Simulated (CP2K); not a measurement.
# Inner-shell spectrum of guanidine, part 2 of 3

Wanted: line positions and strengths at the C K and N K edges of guanidine.

CP2K 2026.2; core excitations of guanidine by linear-response TDDFT with core-valence separation.

So far. Step 2 (Geometry): The optimisation converged. Bond lengths (Å): N1–C2 1.400, C2–N3 1.398, C2–N4 1.290, N–H 1.015 to 1.025. Step 4 (GW2X correction, C K edge): Against PBEh(45%) in aug-cc-pVDZ, the leading line moves by +6.19 eV, to 290.05 eV.

**6. GW2X correction, N K edge**

Level of this step: core excitations by linear-response TDDFT with core-valence separation, all-electron GAPW, PBEh(45%), GW2X correction of the core level (CP2K).

Changed: GW2X switched on. The orbitals of the earlier run with this functional and basis are copied in, so most of the SCF is skipped.

run.inp

```
&GLOBAL
  PROJECT mol
  RUN_TYPE ENERGY
  PRINT_LEVEL LOW
  PREFERRED_DIAG_LIBRARY SCALAPACK
&END GLOBAL
&FORCE_EVAL
  &DFT
    BASIS_SET_FILE_NAME EMSL_BASIS_SETS
    POTENTIAL_FILE_NAME POTENTIAL
    AUTO_BASIS RI_XAS MEDIUM
    CHARGE 0
    &MGRID
      CUTOFF 300
      REL_CUTOFF 50
      NGRIDS 5
    &END MGRID
    &QS
      METHOD GAPW
    &END QS
    &POISSON
      PERIODIC NONE
      PSOLVER WAVELET
    &END POISSON
    &SCF
      SCF_GUESS RESTART
      EPS_SCF 1.0E-07
      MAX_SCF 60
    &END SCF
    &XC
      &XC_FUNCTIONAL
        &HYB_GGA_XC_PBEH
          _BETA 0.45
        &END HYB_GGA_XC_PBEH
      &END XC_FUNCTIONAL
      &HF
        FRACTION 0.45
        &MEMORY
          MAX_MEMORY 3600
        &END MEMORY
      &END HF
    &END XC
    &XAS_TDP
      &DONOR_STATES
        DEFINE_EXCITED BY_INDEX
        ATOM_LIST 1 4
        STATE_TYPES 1s 1s
        N_SEARCH 4
        LOCALIZE
      &END DONOR_STATES
      TAMM_DANCOFF T
      N_EXCITED 30
      GRID N 150 200
      &KERNEL
        RI_REGION 3
        &XC_FUNCTIONAL
          &HYB_GGA_XC_PBEH
            _BETA 0.45
          &END HYB_GGA_XC_PBEH
        &END XC_FUNCTIONAL
        &EXACT_EXCHANGE
          FRACTION 0.45
        &END EXACT_EXCHANGE
      &END KERNEL
      &GW2X
      &END GW2X
    &END XAS_TDP
    &LOCALIZE
    &END LOCALIZE
  &END DFT
  &SUBSYS
    &CELL
      ABC 12 12 12
      PERIODIC NONE
    &END CELL
    &TOPOLOGY
      &CENTER_COORDINATES
      &END CENTER_COORDINATES
    &END TOPOLOGY
    &COORD
      N     0.865823    0.749901   -0.358663
      C    -0.002746   -0.242540    0.110411
      N    -1.345623    0.095110   -0.080470
      N     0.308355   -1.369340    0.655629
      H     1.830688    0.638832   -0.063921
      H     0.532677    1.704907   -0.245794
      H    -1.550065    0.540695   -0.971921
      H    -1.953120   -0.698810    0.107170
      H     1.314011   -1.418753    0.847559
    &END COORD
    &KIND N
      BASIS_SET aug-cc-pVDZ
      POTENTIAL ALL
    &END KIND
    &KIND C
      BASIS_SET aug-cc-pVDZ
      POTENTIAL ALL
    &END KIND
    &KIND H
      BASIS_SET aug-cc-pVDZ
      POTENTIAL ALL
    &END KIND
  &END SUBSYS
&END FORCE_EVAL
```

Started as:

```console
$ OMP_NUM_THREADS=2 cp2k.psmp -i run.inp -o run.out
```

Numbers of over 12 decimals in the logs are rounded to 6 here.

The log of the run:

```text
 [... SCF ...]
 Total energy:                                              -205.188781
 [...]
  # Start of calculations for donor state of type 1s for atom   1 of kind N
    The following localized MO(s) have been associated with the donor state(s)
    based on the overlap with the components of a minimal STO basis:
                                             Spin   MO index     overlap(sum)
                                                1          1          0.99460
[...]
4                        0.000041
      Final GW2X shift for this donor MO (eV):   5.115491
    Calculations done:
    First singlet XAS excitation energy (eV):                400.752039
    Ionization potentials for XPS (GW2X):                    404.323204
  !===========================================================================!
  !     End of TDDFPT driven X-rays absorption spectroscopy calculations      !
  !===========================================================================!
 ENERGY| Total FORCE_EVAL ( QS ) energy [hartree]           -204.156122
```

The job ended after 16 s (2 threads of Arm Neoverse V2, shared host; peak memory 1.3 GiB).

The closing ENERGY line (-204.156 Ha) differs from the SCF total energy (-205.189 Ha); it is printed after the GW2X step and isn't used here.

Against PBEh(45%) in aug-cc-pVDZ, the leading lines move by +5.58 eV (N1, to 403.64) and +5.11 eV (N4, to 400.75).

| atom | GW2X shift (eV) | core ionisation energy (eV) | leading line (eV) | term value (eV) |
| --- | --- | --- | --- | --- |
| N1 | 5.58 | 406.55 | 403.64 | 2.91 |
| N4 | 5.12 | 404.32 | 400.75 | 3.57 |

**7. Another functional, C K edge**

Changed: functional from PBEh(45%) to BHandHLYP.

run.inp

```
&GLOBAL
  PROJECT mol
  RUN_TYPE ENERGY
  PRINT_LEVEL LOW
  PREFERRED_DIAG_LIBRARY SCALAPACK
&END GLOBAL
&FORCE_EVAL
  &DFT
    BASIS_SET_FILE_NAME EMSL_BASIS_SETS
    POTENTIAL_FILE_NAME POTENTIAL
    AUTO_BASIS RI_XAS MEDIUM
    CHARGE 0
    &MGRID
      CUTOFF 300
      REL_CUTOFF 50
      NGRIDS 5
    &END MGRID
    &QS
      METHOD GAPW
    &END QS
    &POISSON
      PERIODIC NONE
      PSOLVER WAVELET
    &END POISSON
    &SCF
      SCF_GUESS ATOMIC
      EPS_SCF 1.0E-07
      MAX_SCF 60
    &END SCF
    &XC
      &XC_FUNCTIONAL
        &HYB_GGA_XC_BHANDHLYP
        &END HYB_GGA_XC_BHANDHLYP
      &END XC_FUNCTIONAL
      &HF
        FRACTION 0.5
        &MEMORY
          MAX_MEMORY 3600
        &END MEMORY
      &END HF
    &END XC
    &XAS_TDP
      &DONOR_STATES
        DEFINE_EXCITED BY_INDEX
        ATOM_LIST 2
        STATE_TYPES 1s
        N_SEARCH 4
        LOCALIZE
      &END DONOR_STATES
      TAMM_DANCOFF T
      N_EXCITED 30
      GRID C 150 200
      &KERNEL
        RI_REGION 3
        &XC_FUNCTIONAL
          &HYB_GGA_XC_BHANDHLYP
          &END HYB_GGA_XC_BHANDHLYP
        &END XC_FUNCTIONAL
        &EXACT_EXCHANGE
          FRACTION 0.5
        &END EXACT_EXCHANGE
      &END KERNEL
    &END XAS_TDP
    &LOCALIZE
    &END LOCALIZE
  &END DFT
  &SUBSYS
    &CELL
      ABC 12 12 12
      PERIODIC NONE
    &END CELL
    &TOPOLOGY
      &CENTER_COORDINATES
      &END CENTER_COORDINATES
    &END TOPOLOGY
    &COORD
      N     0.865823    0.749901   -0.358663
      C    -0.002746   -0.242540    0.110411
      N    -1.345623    0.095110   -0.080470
      N     0.308355   -1.369340    0.655629
      H     1.830688    0.638832   -0.063921
      H     0.532677    1.704907   -0.245794
      H    -1.550065    0.540695   -0.971921
      H    -1.953120   -0.698810    0.107170
      H     1.314011   -1.418753    0.847559
    &END COORD
    &KIND N
      BASIS_SET aug-cc-pVDZ
      POTENTIAL ALL
    &END KIND
    &KIND C
      BASIS_SET aug-cc-pVDZ
      POTENTIAL ALL
    &END KIND
    &KIND H
      BASIS_SET aug-cc-pVDZ
      POTENTIAL ALL
    &END KIND
  &END SUBSYS
&END FORCE_EVAL
```

The log of the run:

```text
 [... SCF ...]
 Total energy:                                              -205.285522
 [...]
  # Start of calculations for donor state of type 1s for atom   2 of kind C
    The following localized MO(s) have been associated with the donor state(s)
    based on the overlap with the components of a minimal STO basis:
                                             Spin   MO index     overlap(sum)
                                                1          4          1.00390
    The next best overlap for spin 1 is 0.00000 for MO with index    1
    Mulliken population analysis retricted to the associated MO(s) yields:
                                                  Spin  MO index     charge
                                                     1         4      1.005
    Calculations done:
    First singlet XAS excitation energy (eV):                285.819723
  !===========================================================================!
  !     End of TDDFPT driven X-rays absorption spectroscopy calculations      !
  !===========================================================================!
 ENERGY| Total FORCE_EVAL ( QS ) energy [hartree]           -205.285522
```

Wall time 35 s (2 threads); peak memory 1.3 GiB; 59 s of CPU time.

Against PBEh(45%) in aug-cc-pVDZ, the leading line moves by +1.96 eV, to 285.82 eV; the strength of C2's goes from 0.0750 to 0.0783. The next line of C2 over the strength cut lies 4.00 eV higher, against 3.88.

**8. Another functional, N K edge**

Changed: functional from PBEh(45%) to PBE0.

run.inp

```
&GLOBAL
  PROJECT mol
  RUN_TYPE ENERGY
  PRINT_LEVEL LOW
  PREFERRED_DIAG_LIBRARY SCALAPACK
&END GLOBAL
&FORCE_EVAL
  &DFT
    BASIS_SET_FILE_NAME EMSL_BASIS_SETS
    POTENTIAL_FILE_NAME POTENTIAL
    AUTO_BASIS RI_XAS MEDIUM
    CHARGE 0
    &MGRID
      CUTOFF 300
      REL_CUTOFF 50
      NGRIDS 5
    &END MGRID
    &QS
      METHOD GAPW
    &END QS
    &POISSON
      PERIODIC NONE
      PSOLVER WAVELET
    &END POISSON
    &SCF
      SCF_GUESS ATOMIC
      EPS_SCF 1.0E-07
      MAX_SCF 60
    &END SCF
    &XC
      &XC_FUNCTIONAL
        &HYB_GGA_XC_PBEH
        &END HYB_GGA_XC_PBEH
      &END XC_FUNCTIONAL
      &HF
        FRACTION 0.25
        &MEMORY
          MAX_MEMORY 3600
        &END MEMORY
      &END HF
    &END XC
    &XAS_TDP
      &DONOR_STATES
        DEFINE_EXCITED BY_INDEX
        ATOM_LIST 1 4
        STATE_TYPES 1s 1s
        N_SEARCH 4
        LOCALIZE
      &END DONOR_STATES
      TAMM_DANCOFF T
      N_EXCITED 30
      GRID N 150 200
      &KERNEL
        RI_REGION 3
        &XC_FUNCTIONAL
          &HYB_GGA_XC_PBEH
          &END HYB_GGA_XC_PBEH
        &END XC_FUNCTIONAL
        &EXACT_EXCHANGE
          FRACTION 0.25
        &END EXACT_EXCHANGE
      &END KERNEL
    &END XAS_TDP
    &LOCALIZE
    &END LOCALIZE
  &END DFT
  &SUBSYS
    &CELL
      ABC 12 12 12
      PERIODIC NONE
    &END CELL
    &TOPOLOGY
      &CENTER_COORDINATES
      &END CENTER_COORDINATES
    &END TOPOLOGY
    &COORD
      N     0.865823    0.749901   -0.358663
      C    -0.002746   -0.242540    0.110411
      N    -1.345623    0.095110   -0.080470
      N     0.308355   -1.369340    0.655629
      H     1.830688    0.638832   -0.063921
      H     0.532677    1.704907   -0.245794
      H    -1.550065    0.540695   -0.971921
      H    -1.953120   -0.698810    0.107170
      H     1.314011   -1.418753    0.847559
    &END COORD
    &KIND N
      BASIS_SET aug-cc-pVDZ
      POTENTIAL ALL
    &END KIND
    &KIND C
      BASIS_SET aug-cc-pVDZ
      POTENTIAL ALL
    &END KIND
    &KIND H
      BASIS_SET aug-cc-pVDZ
      POTENTIAL ALL
    &END KIND
  &END SUBSYS
&END FORCE_EVAL
```

The log of the run:

```text
 [... SCF ...]
 Total energy:                                              -205.177989
 [...]
  # Start of calculations for donor state of type 1s for atom   1 of kind N
    The following localized MO(s) have been associated with the donor state(s)
    based on the overlap with the components of a minimal STO basis:
                                             Spin   MO index     overlap(sum)
                                                1          1          0.99364
[...]
Mulliken population analysis retricted to the associated MO(s) yields:
                                                  Spin  MO index     charge
                                                     1         3      0.993
    Calculations done:
    First singlet XAS excitation energy (eV):                388.773818
  !===========================================================================!
  !     End of TDDFPT driven X-rays absorption spectroscopy calculations      !
  !===========================================================================!
 ENERGY| Total FORCE_EVAL ( QS ) energy [hartree]           -205.177989
```

Run time: 38 s. Hardware: 2 threads; peak memory 1.3 GiB; 65 s of CPU time.

Against PBEh(45%) in aug-cc-pVDZ, the leading lines move by -7.55 eV (N1, to 390.51) and -6.87 eV (N4, to 388.77); the strength of N1's goes from 0.0083 to 0.0040. The next line of N1 over the strength cut lies 0.74 eV higher, against 0.84.

**9. Another basis, C K edge**

Changed: basis from aug-cc-pVDZ to 6-311G**.

run.inp

```
&GLOBAL
  PROJECT mol
  RUN_TYPE ENERGY
  PRINT_LEVEL LOW
  PREFERRED_DIAG_LIBRARY SCALAPACK
&END GLOBAL
&FORCE_EVAL
  &DFT
    BASIS_SET_FILE_NAME EMSL_BASIS_SETS
    POTENTIAL_FILE_NAME POTENTIAL
    AUTO_BASIS RI_XAS MEDIUM
    CHARGE 0
    &MGRID
      CUTOFF 300
      REL_CUTOFF 50
      NGRIDS 5
    &END MGRID
    &QS
      METHOD GAPW
    &END QS
    &POISSON
      PERIODIC NONE
      PSOLVER WAVELET
    &END POISSON
    &SCF
      SCF_GUESS ATOMIC
      EPS_SCF 1.0E-07
      MAX_SCF 60
    &END SCF
    &XC
      &XC_FUNCTIONAL
        &HYB_GGA_XC_PBEH
          _BETA 0.45
        &END HYB_GGA_XC_PBEH
      &END XC_FUNCTIONAL
      &HF
        FRACTION 0.45
        &MEMORY
          MAX_MEMORY 3600
        &END MEMORY
      &END HF
    &END XC
    &XAS_TDP
      &DONOR_STATES
        DEFINE_EXCITED BY_INDEX
        ATOM_LIST 2
        STATE_TYPES 1s
        N_SEARCH 4
        LOCALIZE
      &END DONOR_STATES
      TAMM_DANCOFF T
      N_EXCITED 30
      GRID C 150 200
      &KERNEL
        RI_REGION 3
        &XC_FUNCTIONAL
          &HYB_GGA_XC_PBEH
            _BETA 0.45
          &END HYB_GGA_XC_PBEH
        &END XC_FUNCTIONAL
        &EXACT_EXCHANGE
          FRACTION 0.45
        &END EXACT_EXCHANGE
      &END KERNEL
    &END XAS_TDP
    &LOCALIZE
    &END LOCALIZE
  &END DFT
  &SUBSYS
    &CELL
      ABC 12 12 12
      PERIODIC NONE
    &END CELL
    &TOPOLOGY
      &CENTER_COORDINATES
      &END CENTER_COORDINATES
    &END TOPOLOGY
    &COORD
      N     0.865823    0.749901   -0.358663
      C    -0.002746   -0.242540    0.110411
      N    -1.345623    0.095110   -0.080470
      N     0.308355   -1.369340    0.655629
      H     1.830688    0.638832   -0.063921
      H     0.532677    1.704907   -0.245794
      H    -1.550065    0.540695   -0.971921
      H    -1.953120   -0.698810    0.107170
      H     1.314011   -1.418753    0.847559
    &END COORD
    &KIND N
      BASIS_SET 6-311G**
      POTENTIAL ALL
    &END KIND
    &KIND C
      BASIS_SET 6-311G**
      POTENTIAL ALL
    &END KIND
    &KIND H
      BASIS_SET 6-311G**
      POTENTIAL ALL
    &END KIND
  &END SUBSYS
&END FORCE_EVAL
```

The log of the run:

```text
 [... SCF ...]
 Total energy:                                              -205.204711
 [...]
  # Start of calculations for donor state of type 1s for atom   2 of kind C
    The following localized MO(s) have been associated with the donor state(s)
    based on the overlap with the components of a minimal STO basis:
                                             Spin   MO index     overlap(sum)
                                                1          4          1.00047
    The next best overlap for spin 1 is 0.00000 for MO with index    1
    Mulliken population analysis retricted to the associated MO(s) yields:
                                                  Spin  MO index     charge
                                                     1         4      1.001
    Calculations done:
    First singlet XAS excitation energy (eV):                283.788225
  !===========================================================================!
  !     End of TDDFPT driven X-rays absorption spectroscopy calculations      !
  !===========================================================================!
 ENERGY| Total FORCE_EVAL ( QS ) energy [hartree]           -205.204711
```

Wall time 25 s (2 threads); peak memory 1.1 GiB; 40 s of CPU time.

Against PBEh(45%) in aug-cc-pVDZ, the leading line moves by -0.07 eV, to 283.79 eV; the strength of C2's goes from 0.0750 to 0.0782. The next line of C2 over the strength cut lies 4.59 eV higher, against 3.88.

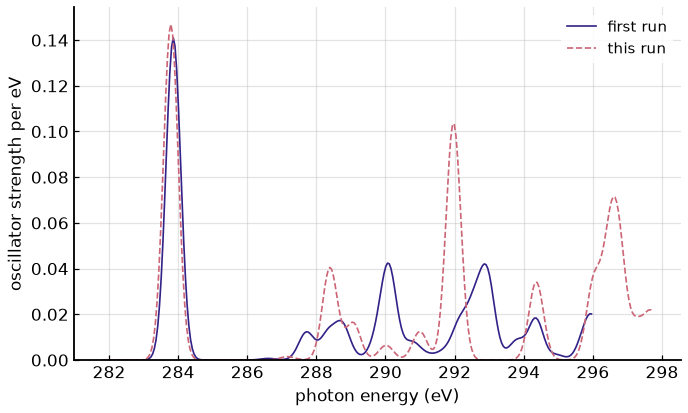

This run beside the first.

**10. Another basis, N K edge**

Changed: basis from aug-cc-pVDZ to 6-31G*.

run.inp

```
&GLOBAL
  PROJECT mol
  RUN_TYPE ENERGY
  PRINT_LEVEL LOW
  PREFERRED_DIAG_LIBRARY SCALAPACK
&END GLOBAL
&FORCE_EVAL
  &DFT
    BASIS_SET_FILE_NAME EMSL_BASIS_SETS
    POTENTIAL_FILE_NAME POTENTIAL
    AUTO_BASIS RI_XAS MEDIUM
    CHARGE 0
    &MGRID
      CUTOFF 300
      REL_CUTOFF 50
      NGRIDS 5
    &END MGRID
    &QS
      METHOD GAPW
    &END QS
    &POISSON
      PERIODIC NONE
      PSOLVER WAVELET
    &END POISSON
    &SCF
      SCF_GUESS ATOMIC
      EPS_SCF 1.0E-07
      MAX_SCF 60
    &END SCF
    &XC
      &XC_FUNCTIONAL
        &HYB_GGA_XC_PBEH
          _BETA 0.45
        &END HYB_GGA_XC_PBEH
      &END XC_FUNCTIONAL
      &HF
        FRACTION 0.45
        &MEMORY
          MAX_MEMORY 3600
        &END MEMORY
      &END HF
    &END XC
    &XAS_TDP
      &DONOR_STATES
        DEFINE_EXCITED BY_INDEX
        ATOM_LIST 1 4
        STATE_TYPES 1s 1s
        N_SEARCH 4
        LOCALIZE
      &END DONOR_STATES
      TAMM_DANCOFF T
      N_EXCITED 30
      GRID N 150 200
      &KERNEL
        RI_REGION 3
        &XC_FUNCTIONAL
          &HYB_GGA_XC_PBEH
            _BETA 0.45
          &END HYB_GGA_XC_PBEH
        &END XC_FUNCTIONAL
        &EXACT_EXCHANGE
          FRACTION 0.45
        &END EXACT_EXCHANGE
      &END KERNEL
    &END XAS_TDP
    &LOCALIZE
    &END LOCALIZE
  &END DFT
  &SUBSYS
    &CELL
      ABC 12 12 12
      PERIODIC NONE
    &END CELL
    &TOPOLOGY
      &CENTER_COORDINATES
      &END CENTER_COORDINATES
    &END TOPOLOGY
    &COORD
      N     0.865823    0.749901   -0.358663
      C    -0.002746   -0.242540    0.110411
      N    -1.345623    0.095110   -0.080470
      N     0.308355   -1.369340    0.655629
      H     1.830688    0.638832   -0.063921
      H     0.532677    1.704907   -0.245794
      H    -1.550065    0.540695   -0.971921
      H    -1.953120   -0.698810    0.107170
      H     1.314011   -1.418753    0.847559
    &END COORD
    &KIND N
      BASIS_SET 6-31G*
      POTENTIAL ALL
    &END KIND
    &KIND C
      BASIS_SET 6-31G*
      POTENTIAL ALL
    &END KIND
    &KIND H
      BASIS_SET 6-31G*
      POTENTIAL ALL
    &END KIND
  &END SUBSYS
&END FORCE_EVAL
```

The log of the run:

```text
 [... SCF ...]
 Total energy:                                              -205.134974
 [...]
  # Start of calculations for donor state of type 1s for atom   1 of kind N
    The following localized MO(s) have been associated with the donor state(s)
    based on the overlap with the components of a minimal STO basis:
                                             Spin   MO index     overlap(sum)
                                                1          1          0.99792
[...]
Mulliken population analysis retricted to the associated MO(s) yields:
                                                  Spin  MO index     charge
                                                     1         3      0.998
    Calculations done:
    First singlet XAS excitation energy (eV):                395.650521
  !===========================================================================!
  !     End of TDDFPT driven X-rays absorption spectroscopy calculations      !
  !===========================================================================!
 ENERGY| Total FORCE_EVAL ( QS ) energy [hartree]           -205.134974
```

It took 24 s on 2 threads; peak memory 1 GiB.

Against PBEh(45%) in aug-cc-pVDZ, the leading line moves by +0.01 eV, to 395.65 eV. For N1 the rule picks another line of the list in the two runs, so no shift is given. The next line of N4 over the strength cut lies 2.35 eV higher, against 1.33.

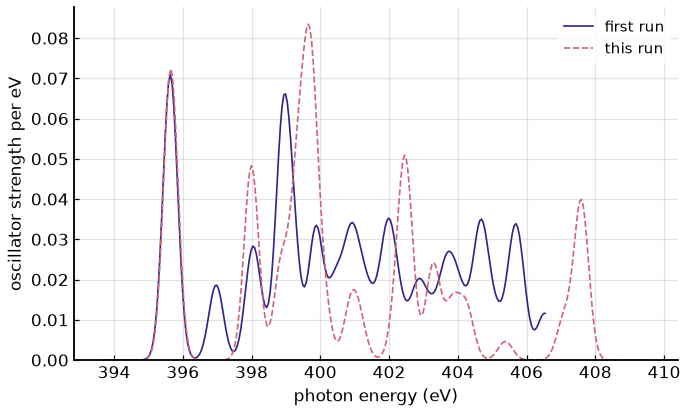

This run beside the first.

(Part 2 of 3 ends here.)

[Banner, clock and machine lines of the logs are left out without a mark of their own.]

[Logs are printed without paths, hosts, clocks, repeated set-up lines and the standing remarks that a program may print on its own settings, such as how far it seeks lower states.]

[Hosts, paths, dates, database ids (printed as entryN), source tags and the programs' standing remarks are cut or masked in the printed files.]
